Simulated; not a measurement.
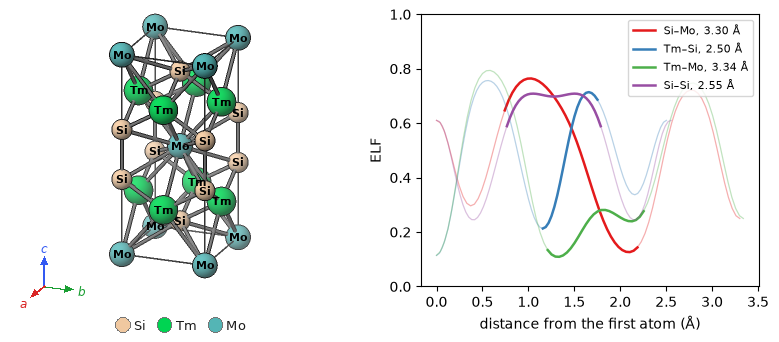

The picture shows: Tm2Si2Mo. ELF along straight lines between neighbouring atoms. Thin, pale parts lie inside the atomic spheres. The structure is drawn too.

Space group I4/mmm; built by placing these elements on a known structure type; computed pressure about 19 GPa in this cell; the SCF solution may not be the lowest one; Hubbard U of 4.92 eV on Tm f only; the program warned that a starting moment wasn't kept.

Computed with DFT, PAW plane waves, PBE+U, spin-orbit.

Core electrons are frozen (PAW), and the valence fields are smoothed inside the atomic spheres.

**What can be read from the curves?**

Si–Mo (3.30 Å): the ELF peaks at about 0.75 in the valence shell of Si, 1.0 Å from its nucleus, and drops to about 0.15 between the two atoms.
Tm–Si (2.50 Å): the ELF peaks at about 0.70 in the valence shell of Si, 0.8 Å from its nucleus, and is about 0.25 at the midpoint.
Tm–Mo (3.34 Å): the ELF is about 0.25 at the midpoint; no shared electron pair shows on this line.
Si–Si (2.55 Å): the ELF peaks at about 0.70 between the atoms.

The run behind this (5 atoms in its input) took 10 min of wall time on 2 threads (processor not recorded). The program was a development build.
